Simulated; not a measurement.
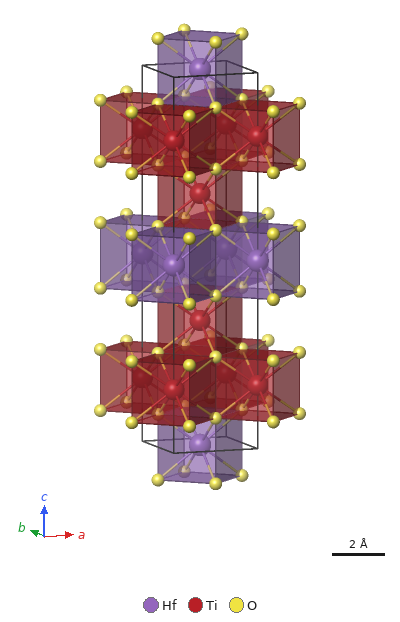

Figure 1. The input geometry (polyhedral view of the cell 2 times as large as that of the calculation, set on its symmetry axes, seen slightly off an axis; polyhedra are completed across the faces of the cell).

# Single-point calculation of HfTi2O6

- system: HfTi2O6 (I4/mmm, 9 atoms in the cell)
- method: DFT, PBE, plane waves, PAW

The structure was made by a generator, so it may or may not be a known phase.

## The input
```yaml
crystal:
  lattice:
    - [-1.7420904867, 1.7420904867, 7.3931136252]
    - [1.7420904867, -1.7420904867, 7.3931136252]
    - [1.7420904867, 1.7420904867, -7.3931136252]
  atoms:
    - { symbol: Hf, position: [0.5, 0.5, 0.0] }
    - { symbol: Ti, position: [0.8311816431, 0.8311816431, 0.0] }
    - { symbol: Ti, position: [0.1688183569, 0.1688183569, 0.0] }
    - { symbol: O, position: [0.912750298, 0.412750298, 0.5] }
    - { symbol: O, position: [0.587249702, 0.087249702, 0.5] }
    - { symbol: O, position: [0.25, 0.75, 0.5] }
    - { symbol: O, position: [0.087249702, 0.587249702, 0.5] }
    - { symbol: O, position: [0.75, 0.25, 0.5] }
    - { symbol: O, position: [0.412750298, 0.912750298, 0.5] }
basis:
  ecutwfc: 420
kpoints:
  mp_grid: { grid: [12, 12, 12], kspacing: 0.3 }
hamiltonian:
  xc: pbe
scf:
  occupations: { method: gaussian, width: 0.02 }
  max_iter: 50
output:
  forces: true
  eigenvalues: true
  stress: true
```

Run on 1 thread of Intel Xeon @ 2.50GHz (Skylake/Cascade Lake), 189 GiB of memory available, shared host.

Launched with:
```bash
dft run input.yaml --threads 1 --pin off --max-ram 2560MiB --backend cpu --events-out ev --progress --plain --runs-dir out
```

## The program's output
```
Error: invalid value for `kpoints.mp_grid.kspacing`: mutually exclusive with `grid` — set one or the other
```

## What the run reported

- outcome: refused by the program
- space group (tolerance 0.01 Å): I4/mmm (139)

## What went wrong

The input was spoiled on purpose: a mesh with a zero or a mesh and a spacing (`kpoints.mp_grid.kspacing`). The program refused the input: “invalid value for `kpoints.mp_grid.kspacing`: mutually exclusive with `grid` — set one or the other”

Cost: the run behind this (9 atoms in its input) lasted 0.35 s of wall time on one thread of Intel Xeon at 2.5 GHz (Skylake/Cascade Lake). The machine was shared, so the time is rough. The program was a development build.
